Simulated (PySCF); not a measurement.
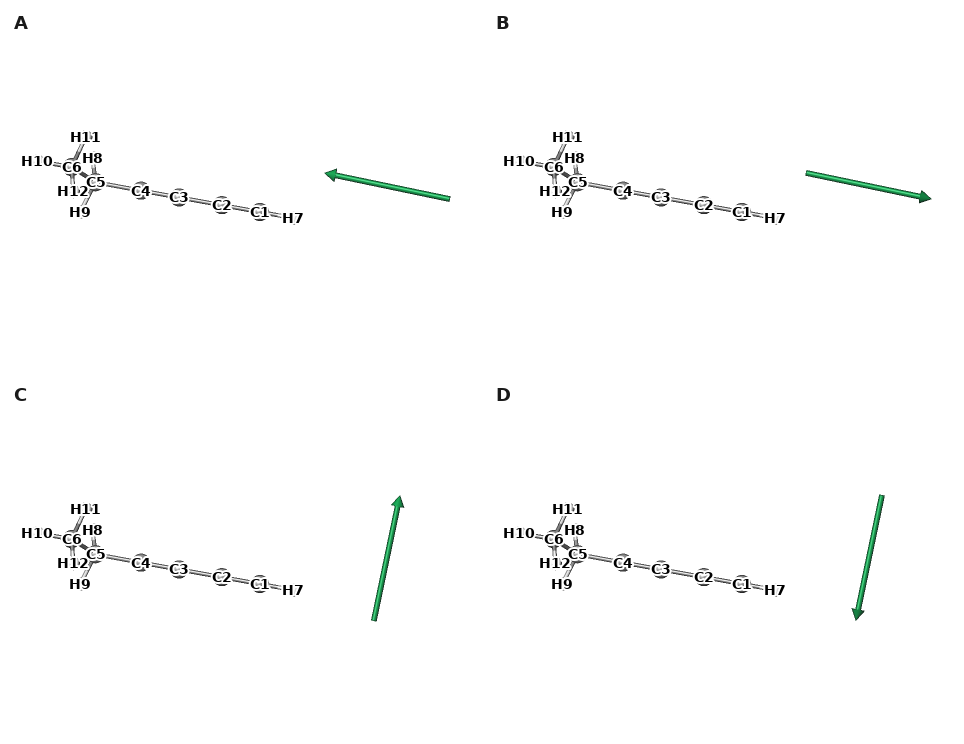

The same molecule four times, each with an arrow. The geometry was computed by an optimisation with PBE0-D3(BJ)/def2-SVP. No frequency run is at hand to confirm it as a minimum. Method: PBE0/6-31+G*, gas phase (PySCF 2.14.0).

Question: Which arrow points along the dipole moment, from the negative to the positive end?

Answer: A. The dipole moment is 1.36 D; it points from the side of H7 to the side of H10 (the outermost atoms at the two ends).

The TDDFT PBE0/6-31+G* run behind this (12 atoms in its input) took 8.6 s of wall time on one thread (processor not recorded).
